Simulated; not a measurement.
# C(111) slab, H on the bottom face (63 atoms): cost and accuracy of settings

One fixed geometry of C(111) slab, H on the bottom face (63 atoms) is solved on a ladder of settings. A setting counts as converged where the r.m.s. difference of forces stays under 1 % of the r.m.s. force.

Program: an electronic-structure code. Level of theory: Kohn-Sham DFT, PBE+D3(BJ), PAW (set soft_2), plane waves. Results are calculated unless marked as measured.

## (1) Set-up

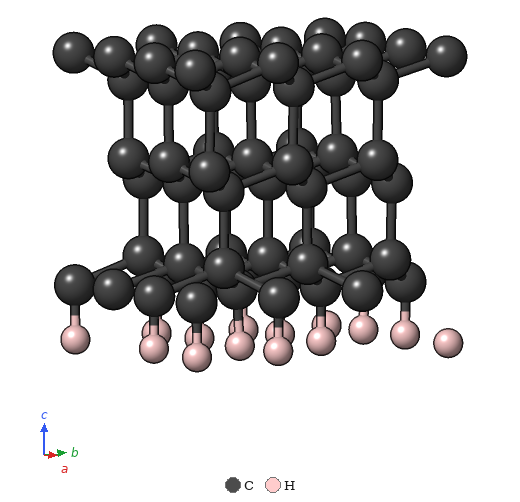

The cell as given, from the side, with the c axis up (carbon dark grey, hydrogen pink). Bonds to atoms that aren't drawn are left out. Some periodic images of atoms are drawn too.

The cell holds 63 atoms: 54 C and 9 H. Cell: a = 7.567 Å, b = 7.567 Å, c = 17.724 Å, α = 90.0°, β = 90.0°, γ = 120.0°. It derives from C (diamond-structure). Diamond-structure C (a = 3.567 Å), (111) slab of 6 atomic planes, 3 x 3 surface cells, H on the broken bonds of the bottom face, 12 Å of vacuum; displaced by a Gaussian of 0.02 Å. Regions: slab, 54 atoms (54 C); hydrogen, 9 atoms (9 H). Vacuum lies along c.

What the set-up can't give: The main run has no spin polarisation, so any moments at edges, vacancies or dangling bonds can't form in it. The electron count is odd and the run has no spin polarisation.

## (2) Plane-wave single point

This run is the reference for what follows, at a cutoff of 420 eV.

Contents of input.yaml:

```yaml
crystal:
  lattice:
    - [7.56675, 0.0, 0.0]
    - [-3.78337, 6.553, 0.0]
    - [0.0, 0.0, 17.72367]
  atoms:
    - { symbol: C, position: [0.44636, 0.89411, 0.4287] }
    - { symbol: C, position: [0.33013, 0.99984, 0.40084] }
    - { symbol: C, position: [0.22441, 0.78093, 0.54497] }
    - { symbol: C, position: [0.44432, 0.89064, 0.5158] }
    - { symbol: C, position: [0.33256, 0.00113, 0.66227] }
    - { symbol: C, position: [0.22723, 0.78237, 0.63322] }
    - { symbol: C, position: [0.44776, 0.55738, 0.43007] }
    - { symbol: C, position: [0.32868, 0.66544, 0.40198] }
    - { symbol: C, position: [0.22606, 0.44987, 0.54543] }
    - { symbol: C, position: [0.44608, 0.55856, 0.51716] }
    - { symbol: C, position: [0.33353, 0.66534, 0.6622] }
    - { symbol: C, position: [0.22756, 0.44716, 0.63255] }
    - { symbol: C, position: [0.77425, 0.88667, 0.42897] }
    - { symbol: C, position: [0.66706, 0.99915, 0.39996] }
    - { symbol: C, position: [0.55699, 0.77959, 0.54513] }
    - { symbol: C, position: [0.78039, 0.89072, 0.51545] }
    - { symbol: C, position: [0.66708, 0.99974, 0.66183] }
    - { symbol: C, position: [0.55197, 0.77479, 0.63295] }
    - { symbol: C, position: [0.44297, 0.22663, 0.42837] }
    - { symbol: C, position: [0.33473, 0.33567, 0.39833] }
    - { symbol: C, position: [0.22483, 0.11038, 0.54422] }
    - { symbol: C, position: [0.44125, 0.22364, 0.51968] }
    - { symbol: C, position: [0.33142, 0.33586, 0.66212] }
    - { symbol: C, position: [0.22137, 0.11101, 0.63246] }
    - { symbol: C, position: [0.77414, 0.55736, 0.42926] }
    - { symbol: C, position: [0.65998, 0.66455, 0.4003] }
    - { symbol: C, position: [0.55018, 0.44559, 0.54477] }
    - { symbol: C, position: [0.77926, 0.55108, 0.51554] }
    - { symbol: C, position: [0.66764, 0.66609, 0.66138] }
    - { symbol: C, position: [0.55401, 0.43575, 0.63176] }
    - { symbol: C, position: [0.1123, 0.88652, 0.42859] }
    - { symbol: C, position: [0.00025, 0.00624, 0.39886] }
    - { symbol: C, position: [0.88967, 0.77981, 0.54494] }
    - { symbol: C, position: [0.1134, 0.88462, 0.5159] }
    - { symbol: C, position: [0.9989, 0.00133, 0.66015] }
    - { symbol: C, position: [0.8941, 0.78018, 0.63502] }
    - { symbol: C, position: [0.77714, 0.22334, 0.4301] }
    - { symbol: C, position: [0.66538, 0.32795, 0.40266] }
    - { symbol: C, position: [0.5563, 0.11128, 0.54674] }
    - { symbol: C, position: [0.7792, 0.22135, 0.51667] }
    - { symbol: C, position: [0.67231, 0.33714, 0.66302] }
    - { symbol: C, position: [0.55292, 0.11034, 0.63316] }
    - { symbol: C, position: [0.1103, 0.55521, 0.4272] }
    - { symbol: C, position: [0.00232, 0.66485, 0.40178] }
    - { symbol: C, position: [0.88725, 0.44229, 0.54524] }
    - { symbol: C, position: [0.10965, 0.55435, 0.51575] }
    - { symbol: C, position: [0.99877, 0.66586, 0.66077] }
    - { symbol: C, position: [0.88947, 0.44675, 0.63294] }
    - { symbol: C, position: [0.11102, 0.22458, 0.43034] }
    - { symbol: C, position: [0.00035, 0.33384, 0.39951] }
    - { symbol: C, position: [0.88966, 0.1108, 0.54261] }
    - { symbol: C, position: [0.11616, 0.2231, 0.51788] }
    - { symbol: C, position: [0.99546, 0.33313, 0.66323] }
    - { symbol: C, position: [0.88898, 0.11508, 0.63252] }
    - { symbol: H, position: [0.33528, 0.99194, 0.33986] }
    - { symbol: H, position: [0.32959, 0.66283, 0.33965] }
    - { symbol: H, position: [0.66344, 0.99921, 0.3408] }
    - { symbol: H, position: [0.33231, 0.34074, 0.34061] }
    - { symbol: H, position: [0.66464, 0.66456, 0.33896] }
    - { symbol: H, position: [0.00443, 0.0058, 0.33789] }
    - { symbol: H, position: [0.66882, 0.33867, 0.33877] }
    - { symbol: H, position: [0.00644, 0.67388, 0.33825] }
    - { symbol: H, position: [0.99994, 0.33129, 0.33965] }
kpoints:
  mp_grid: { grid: [2, 2, 1] }
hamiltonian:
  xc: pbe
  dispersion: d3bj
scf:
  occupations: { method: gaussian, width: 0.025 }
output:
  forces: true
  populations: intrinsic
  dos:
    method: { smearing: { sigma: 0.15 } }
    de: 0.1
    projected:
      site_lists:
        C: [C]
        H: [H]
        slab: [0, 1, 2, 3, 4, 5, 6, 7, 8, 9, 10, 11, 12, 13, 14, 15, 16, 17, 18, 19, 20, 21, 22, 23, 24, 25, 26, 27, 28, 29, 30, 31, 32, 33, 34, 35, 36, 37, 38, 39, 40, 41, 42, 43, 44, 45, 46, 47, 48, 49, 50, 51, 52, 53]
        hydrogen: [54, 55, 56, 57, 58, 59, 60, 61, 62]
  eigenvalues: true
  write_density: true
  write_potential: true
  volumetric_format: npy
  elf: true
```

Started as:

```console
$ dft run input.yaml --threads 4 --pin off --max-ram 8192MiB --backend cpu --events-out ev --progress --plain --runs-dir out
```

Numbers of over 12 decimals in the logs are rounded to 6 here.

Log:

```text
Engine: dft, aarch64-unknown-linux-gnu
Pseudopotentials: kind: paw
Pseudopotential: C, paw, valence charge 4, recommended cutoff 420 eV (normal), C.paw
Pseudopotential: H, paw, valence charge 1, recommended cutoff 420 eV (normal), H.paw
Functional definition: PBE
  parameter kappa = 0.804
  parameter beta = 0.066725
  exchange = pbe_x(kappa = kappa, mu = beta*pi^2/3)
  correlation = pbe_c(beta = beta)
Crystal: 63 atoms, lattice volume = 878.827 Å³
Basis set: ecut = 420 eV, 17183 PW (Γ), exchange–correlation on 108×108×240 points (8 copies of the dense FFT grid, shifted against one another)
Bands: 176, of which v1, the nominal top of the filled ones, is band 113 counted from 1 (112 counted from 0)
Symmetry: 1 space group operations
Space group: P1 (ITA 1), of the structure as read, at distance tolerance 9.6e-5 Å
k-points: 4
Non-local potential: C, projectors of the file, l = 0: 2, l = 1: 2, l = 2: 1
Non-local potential: H, projectors of the file, l = 0: 2, l = 1: 1
PAW form: soft (Blöchl's): semilocal exchange-correlation on the pseudo side does not see the compensation charge
PAW one-centre angular grid: C, 110 points (default); XC on 64 Gauss nodes
PAW one-centre angular grid: H, 110 points (default); XC on 64 Gauss nodes
Initial density: superposition of atomic densities (neutral atoms: chi_scale 0, normalization atom), corrected by the library's trained network
Initial wavefunctions: pseudopotential atomic-orbital guess
Functional: x = pbe(κ = 0.804, μ = 0.219515), c = pbe(β = 0.066725)
SCF iter   1: F=—  HF=-13675.526776 eV  |F-HF|=—  |Δ(HF+E_count)|=         —  Δρ=1.92e-2  dr2=1.07e1  ethr=1.77e-3  ⟨swp⟩=9.0  Hψ=4195  notcnv=0  defer=159
preconditioner: auto → LDOS  [metal: Δε(μ)=0.004 eV  Ē_g=15.612 eV  σ=0.025 eV  W_gap=0.09  n_scr=150 (ndim 8)  ℏωp=18.8 eV  f_vac=0.527  D(μ)=52.75/eV (n_scr^D=498)  β→1.0]
SCF iter   2: F=—  HF=-13674.870990 eV  |F-HF|=—  |Δ(HF+E_count)|=   6.56e-1  Δρ=1.22e-2  dr2=5.17e0  ethr=1.77e-3  ⟨swp⟩=3.2  Hψ=1165  notcnv=0  defer=228
SCF iter   3: F=—  HF=-13674.638726 eV  |F-HF|=—  |Δ(HF+E_count)|=   2.32e-1  Δρ=9.60e-3  dr2=3.43e0  ethr=1.77e-3  ⟨swp⟩=2.2  Hψ=740  notcnv=0  defer=228
SCF iter   4: F=—  HF=-13674.456967 eV  |F-HF|=—  |Δ(HF+E_count)|=   1.82e-1  Δρ=9.34e-3  dr2=2.69e0  ethr=1.52e-3  ⟨swp⟩=1.2  Hψ=820  notcnv=0  defer=228
SCF iter   5: F=—  HF=-13674.350412 eV  |F-HF|=—  |Δ(HF+E_count)|=   1.07e-1  Δρ=6.34e-3  dr2=1.37e0  ethr=1.20e-3  ⟨swp⟩=1.2  Hψ=483  notcnv=0  defer=228
SCF iter   6: F=—  HF=-13674.264458 eV  |F-HF|=—  |Δ(HF+E_count)|=   8.60e-2  Δρ=4.84e-3  dr2=4.93e-1  ethr=6.09e-4  ⟨swp⟩=2.2  Hψ=680  notcnv=0  defer=228
SCF iter   7: F=—  HF=-13674.226493 eV  |F-HF|=—  |Δ(HF+E_count)|=   3.80e-2  Δρ=3.07e-3  dr2=2.46e-1  ethr=2.19e-4  ⟨swp⟩=3.0  Hψ=981  notcnv=0  defer=222
SCF iter   8: F=—  HF=-13674.207110 eV  |F-HF|=—  |Δ(HF+E_count)|=   1.94e-2  Δρ=2.25e-3  dr2=1.04e-1  ethr=1.09e-4  ⟨swp⟩=2.2  Hψ=631  notcnv=0  defer=222
SCF iter   9: F=—  HF=-13674.200277 eV  |F-HF|=—  |Δ(HF+E_count)|=   6.83e-3  Δρ=1.43e-3  dr2=3.36e-2  ethr=4.64e-5  ⟨swp⟩=2.8  Hψ=808  notcnv=0  defer=222
SCF iter  10: F=—  HF=-13674.199810 eV  |F-HF|=—  |Δ(HF+E_count)|=   4.67e-4  Δρ=8.13e-4  dr2=9.33e-3  ethr=1.49e-5  ⟨swp⟩=2.8  Hψ=811  notcnv=0  defer=222
[...]
SCF iter  14: F=—  HF=-13674.199393 eV  |F-HF|=—  |Δ(HF+E_count)|=   2.14e-5  Δρ=1.41e-4  dr2=2.66e-4  ethr=2.65e-7  ⟨swp⟩=2.5  Hψ=903  notcnv=0  defer=222
SCF iter  15: F=—  HF=-13674.199425 eV  |F-HF|=—  |Δ(HF+E_count)|=   3.25e-5  Δρ=9.61e-5  dr2=1.17e-4  ethr=1.18e-7  ⟨swp⟩=2.5  Hψ=848  notcnv=0  defer=222
SCF iter  16: F=—  HF=-13674.199438 eV  |F-HF|=—  |Δ(HF+E_count)|=   1.23e-5  Δρ=4.92e-5  dr2=2.85e-5  ethr=5.21e-8  ⟨swp⟩=2.5  Hψ=835  notcnv=0  defer=222
SCF iter  17: F=—  HF=-13674.199132 eV  |F-HF|=—  |Δ(HF+E_count)|=   3.06e-4  Δρ=3.46e-5  dr2=1.59e-5  ethr=1.27e-8  ⟨swp⟩=1.8  Hψ=905  notcnv=0  defer=222
SCF iter  18: F=—  HF=-13674.199134 eV  |F-HF|=—  |Δ(HF+E_count)|=   2.86e-6  Δρ=2.17e-5  dr2=7.03e-6  ethr=7.07e-9  ⟨swp⟩=2.5  Hψ=781  notcnv=0  defer=222
SCF iter  19: F=—  HF=-13674.199136 eV  |F-HF|=—  |Δ(HF+E_count)|=   1.88e-6  Δρ=1.21e-5  dr2=2.82e-6  ethr=3.13e-9  ⟨swp⟩=1.0  Hψ=482  notcnv=0  defer=222
SCF iter  20: F=—  HF=-13674.199137 eV  |F-HF|=—  |Δ(HF+E_count)|=   8.71e-7  Δρ=7.75e-6  dr2=1.32e-6  ethr=1.25e-9  ⟨swp⟩=1.2  Hψ=526  notcnv=0  defer=222
SCF iter  21: F=—  HF=-13674.199137 eV  |F-HF|=—  |Δ(HF+E_count)|=   2.45e-7  Δρ=4.29e-6  dr2=4.07e-7  ethr=5.88e-10  ⟨swp⟩=2.0  Hψ=731  notcnv=0  defer=222
SCF iter  22: F=—  HF=-13674.199138 eV  |F-HF|=—  |Δ(HF+E_count)|=   1.06e-7  Δρ=2.63e-6  dr2=1.33e-7  ethr=1.81e-10  ⟨swp⟩=2.0  Hψ=875  notcnv=0  defer=222
SCF iter  23: F=-13674.199138 eV  HF=-13674.199138 eV  |F-HF|=2.22e-8  |Δ(HF+E_count)|=   4.55e-8  Δρ=1.67e-6  dr2=4.86e-8  ethr=4.44e-11  ⟨swp⟩=31.5  Hψ=8588  notcnv=0
SCF 1 converged in 23 iterations: F = -13674.199138 eV  dr2 = 4.86e-8
  greatest PAW one-centre occupation: 0.663 electrons in one spin orbital (limit 2), on the C atom at site 34 (counted from 0), in its partial waves of l = 0
WARN: The output density's exchange-correlation potential varies sharply where the density is thin. Do not read a vacuum level from v_tot or v_xc, or from such a field of the output density. On a cell that repeats whose density bears no net charge and no dipole along the vacuum's axis use v_es (v_loc + v_h of the components); [...]
SCF converged after 23 iterations
Free energy (F): -13674.199138 eV
Harris-Foulkes:  -13674.199138 eV  (|F-HF|=2.22e-8)
Internal energy: -13674.172380 eV  (E = F + TS)
E sigma→0 (E₀):  -13674.185759 eV
Entropy (-TS):   -0.026758 eV (-0.425 meV/atom)
Fermi energy:    2.471838 eV
--- Per-component energies (eV) ---
  E_band       = -1512.319439
  E_kinetic    = 5053.883299
  E_local      = -115815.613307  (includes V_loc(G=0)·N_el)
  E_nonlocal   = 1460.259079
  E_hartree    = 55745.846688
  E_xc         = -2691.505335
  E_vxc        = -3342.236506  (∫ρ·V_xc dr)
  E_paw        = -5358.621402  (= ΣΔE_a)
  E_vpaw       = -360.326826  (= ΣTr[D̂ρ^β])
  E_aug_tail   = -0.012074  (compensation charges beyond the density's cutoff)
  E_ewald      = 47939.993718
  E_disp       = -8.403046  (pairwise vdW)
  E_smearing   = -0.026758  (= −TS)
  E_closure    = 0.000000  (closes the sum)
  Σ components = -13674.199138   (vs F -13674.199138, Δ=0.00e0)
--- Forces (eV/Å), atoms counted from 1 ---
  atom   1  C     -0.29998545    -1.15993265    -0.14674948
  atom   2  C      0.91677162     0.53541152     0.97840267
  atom   3  C      0.34297090    -1.20320885    -0.64681734
  atom   4  C      0.50166668     0.12977998     0.68384309
  atom   5  C     -0.05121600     0.30908324    -4.01003686
  atom   6  C     -0.56017406    -1.17243576     4.23618074
  atom   7  C     -1.95385279    -0.48747295    -1.04911765
  atom   8  C      1.36081157     0.82432007    -0.04267432
  atom   9  C     -0.30610459    -0.92604858    -0.61810440
  atom  10  C     -0.14218379    -0.10067673    -0.27920789
  atom  11  C     -0.20986503     0.56097342    -4.29455628
  atom  12  C     -1.36818966    -0.12895329     4.48639556
  atom  13  C      0.61714907     0.70555165    -1.40524159
  atom  14  C     -0.66112764     0.38463148     2.81259501
[...]
atom  62  H     -0.09001799    -0.28996833     0.47555782
  atom  63  H     -0.02489186    -0.09531429    -1.42066923
  max |Σ_I F_I| component: 2.60e-4 eV/Å
--- Band table (eV) ---
  k-point 0: bands = ["-19.2285", "-17.3176", "-16.6961", "-16.6552", [... 160 levels ...], "10.2522", "10.2663", "10.2932", "10.3169", "10.3822", "10.4520", "10.6793", "10.7924", "10.8179", "10.8579", "10.8704", "10.9201"]
[...]
--- intrinsic populations: 63 sites ---
  site symbol       q [e]
     0      C      3.9752
     1      C      4.1672
     2      C      3.9702
[...]
62      H      0.8337
  spilling = -0.000000 (of n_electrons = 225.000000)
```

It took 32 s on 4 threads of Arm Neoverse V2, shared host; peak memory 3.1 GiB.

The column dr2 measures how far the density is from self-consistency, as an energy; F and HF (Harris–Foulkes) agree once it is small.

The program notes that the exchange-correlation potential is rough where the density is thin.

Read from the output:

- free energy: -13674.1991 eV
- free energy per atom: -217.0508 eV/atom
- SCF cycles: 23
- r.m.s. force component: 1.609 eV/Å
- longest force: 5.38 eV/Å
- Fermi energy: 2.472 eV
- levels partly filled by over 2 per cent: 12

The r.m.s. force component of 1.6 eV/Å sets the scale for the differences below.

## (3) Accuracy high

The program's preset is set to high. The cutoff stays at 420 eV, so this doesn't test the plane-wave basis.

Edit input.yaml of step 2 so:

```diff
@@ -16,3 +16,3 @@
   forces: true
-  populations: intrinsic
+  populations: true
   dos:
@@ -27,5 +27,2 @@
   eigenvalues: true
-  write_density: true
-  write_potential: true
-  volumetric_format: npy
-  elf: true
+accuracy: high
```

Log:

```text
[...]
Crystal: 63 atoms, lattice volume = 878.827 Å³
Basis set: ecut = 420 eV, 17183 PW (Γ), exchange–correlation on 120×120×270 points (8 copies of the dense FFT grid, shifted against one another)
Bands: 176, of which v1, the nominal top of the filled ones, is band 113 counted from 1 (112 counted from 0)
Symmetry: 1 space group operations
[...]
k-points: 4
[...]
SCF iter   1: F=—  HF=-13675.526662 eV  |F-HF|=—  |Δ(HF+E_count)|=         —  Δρ=1.92e-2  dr2=1.07e1  ethr=1.77e-3  ⟨swp⟩=9.0  Hψ=4195  notcnv=0  defer=158
[...]
SCF iter  22: F=—  HF=-13674.199138 eV  |F-HF|=—  |Δ(HF+E_count)|=   1.57e-8  Δρ=2.79e-6  dr2=1.83e-7  ethr=1.86e-10  ⟨swp⟩=2.0  Hψ=849  notcnv=0  defer=222
SCF iter  23: F=-13674.199138 eV  HF=-13674.199138 eV  |F-HF|=5.29e-8  |Δ(HF+E_count)|=   6.86e-9  Δρ=1.92e-6  dr2=8.23e-8  ethr=4.44e-11  ⟨swp⟩=26.5  Hψ=6284  notcnv=0
SCF 1 converged in 23 iterations: F = -13674.199138 eV  dr2 = 8.23e-8
[...]
SCF converged after 23 iterations
Free energy (F): -13674.199138 eV
[...]
Internal energy: -13674.172380 eV  (E = F + TS)
E sigma→0 (E₀):  -13674.185759 eV
Entropy (-TS):   -0.026757 eV (-0.425 meV/atom)
Fermi energy:    2.471831 eV
[...]
Σ components = -13674.199138   (vs F -13674.199138, Δ=0.00e0)
--- Forces (eV/Å), atoms counted from 1 ---
  atom   1  C     -0.29997572    -1.15992279    -0.14675695
  atom   2  C      0.91677206     0.53541336     0.97840497
  atom   3  C      0.34297848    -1.20320281    -0.64684807
  atom   4  C      0.50166707     0.12978483     0.68385633
[...]
atom  63  H     -0.02489149    -0.09531262    -1.42067262
  max |Σ_I F_I| component: 3.81e-4 eV/Å
--- Band table (eV) ---
[...]
--- Löwdin populations: 63 sites ---
  site symbol       q [e]
     0      C      3.9582
     1      C      4.1391
     2      C      3.9532
[...]
62      H      0.8231
  spilling = 0.005824 (of n_electrons = 225.000000)
```

Elapsed: 31 s, on 4 threads; peak memory 3.1 GiB; 1.9 min of CPU time.

Forces differ from the reference by 0.014 meV/Å r.m.s., 9.0e-4 % of their size, well within a tolerance of 1 %.

## (4) Dispersion off

The dispersion term is taken out, to show its share in the forces. Such a term doesn't depend on the density, so the levels stay.

This step: Kohn-Sham DFT, PBE, PAW (set soft_2), plane waves.

Edit input.yaml of step 3 so:

```diff
@@ -11,3 +11,2 @@
   xc: pbe
-  dispersion: d3bj
 scf:
@@ -18,3 +17,3 @@
   dos:
-    method: { smearing: { sigma: 0.15 } }
+    method: { smearing: { sigma: 0.08 } }
     de: 0.1
@@ -27,2 +26 @@
   eigenvalues: true
-accuracy: high
```

Log:

```text
[...]
Crystal: 63 atoms, lattice volume = 878.827 Å³
Basis set: ecut = 420 eV, 17183 PW (Γ), exchange–correlation on 108×108×240 points (8 copies of the dense FFT grid, shifted against one another)
Bands: 176, of which v1, the nominal top of the filled ones, is band 113 counted from 1 (112 counted from 0)
Symmetry: 1 space group operations
[...]
k-points: 4
[...]
SCF iter   1: F=—  HF=-13667.123731 eV  |F-HF|=—  |Δ(HF+E_count)|=         —  Δρ=1.92e-2  dr2=1.07e1  ethr=1.77e-3  ⟨swp⟩=9.0  Hψ=4195  notcnv=0  defer=159
[...]
SCF iter  22: F=—  HF=-13665.796092 eV  |F-HF|=—  |Δ(HF+E_count)|=   1.06e-7  Δρ=2.63e-6  dr2=1.33e-7  ethr=1.81e-10  ⟨swp⟩=2.0  Hψ=875  notcnv=0  defer=222
SCF iter  23: F=-13665.796092 eV  HF=-13665.796092 eV  |F-HF|=2.21e-8  |Δ(HF+E_count)|=   4.55e-8  Δρ=1.67e-6  dr2=4.87e-8  ethr=4.44e-11  ⟨swp⟩=26.5  Hψ=6235  notcnv=0
SCF 1 converged in 23 iterations: F = -13665.796092 eV  dr2 = 4.87e-8
[...]
SCF converged after 23 iterations
Free energy (F): -13665.796092 eV
[...]
Internal energy: -13665.769334 eV  (E = F + TS)
E sigma→0 (E₀):  -13665.782713 eV
Entropy (-TS):   -0.026758 eV (-0.425 meV/atom)
Fermi energy:    2.471838 eV
[...]
Σ components = -13665.796092   (vs F -13665.796092, Δ=0.00e0)
--- Forces (eV/Å), atoms counted from 1 ---
  atom   1  C     -0.30022018    -1.15968354    -0.19354064
  atom   2  C      0.91659025     0.53502721     0.92376388
  atom   3  C      0.34176499    -1.20345241    -0.60766792
  atom   4  C      0.50172727     0.12972230     0.68217483
[...]
atom  63  H     -0.02473686    -0.09547476    -1.45181929
  max |Σ_I F_I| component: 2.61e-4 eV/Å
--- Band table (eV) ---
[...]
--- Löwdin populations: 63 sites ---
  site symbol       q [e]
     0      C      3.9582
     1      C      4.1391
     2      C      3.9532
[...]
62      H      0.8231
  spilling = 0.005824 (of n_electrons = 225.000000)
```

It took 31 s on 4 threads; peak memory 3 GiB; 1.9 min of CPU time.

Forces differ from the reference by 24 meV/Å r.m.s., 1.5 % of their size.

(Continued in part 2 of 3.)

[Logs are printed without paths, hosts, clocks, repeated set-up lines and the standing remarks that a program may print on its own settings, such as how far it seeks lower states.]

[Hosts, paths, dates, database ids (printed as entryN), source tags and the programs' standing remarks are cut or masked in the printed files.]
